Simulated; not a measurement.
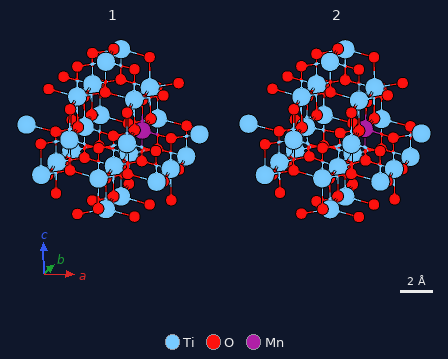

Two geometries of a defect cell of composition Ti35O72Mn (cell charge +1), drawn at one scale. One is the start of a relaxation, the other its converged end. Style: ball-and-stick. Shown: the atoms within 5.8 Å of the atom that moves most (axes of the cell of the calculation (origin shifted)), slightly off an axis.

Level of theory: DFT, PBEsol, PAW, plane waves. Settings: plane-wave cutoff 420 eV; k-point mesh 1 × 1 × 1; mesh shifted by (0.25, 0.25, 0.25); no spin polarisation; atoms relaxed in a fixed cell; force threshold 0.03 eV/Å; at most 80 steps.

Which one is relaxed?

Answer. Structure 2 is the relaxed one. An O atom moves most: 0.26 Å roughly along [2 0 3]. Largest moves by element: O 0.26 Å, Ti 0.16 Å, Mn 0.15 Å. The cell stays as it was. Among the contacts that change: O–Ti 1.944 → 2.241 Å, Mn–O 1.941 → 1.647 Å, Mn–O 1.985 → 1.757 Å, Ti–Ti 3.079 → 3.247 Å. Among the angles between lasting bonds that change: Ti–O–Ti 105.0° → 93.1°, O–Ti–O 104.3° → 92.6°, Ti–O–Ti 102.4° → 114.1°. After 18 accepted moves (22 points after the start) the energy has fallen by 1.798 eV per cell of the calculation. Largest force component: 2.4 eV/Å at the start, 0.015 eV/Å at the end. The line search rejected the trial steps at points 12, 15, 18 of the run. 1 step only repeated the SCF at the same geometry.

Limits of the set-up: an element that often carries a moment was run without spin polarisation; the cell is charged, on a uniform background, and energies carry no finite-size correction.

Time and hardware: the PBEsol relaxation behind this (108 atoms in its input) needed 30 s on one NVIDIA GB200 GPU, with 8 threads of Arm Neoverse V2. Command: `dft run in.yaml --threads 8 --pin off --max-ram 118750MiB --runs-dir r --events-out ev --progress --plain --backend cuda --devices 0, --max-vram 170GiB`. The host was shared with other jobs. The program was a development build.
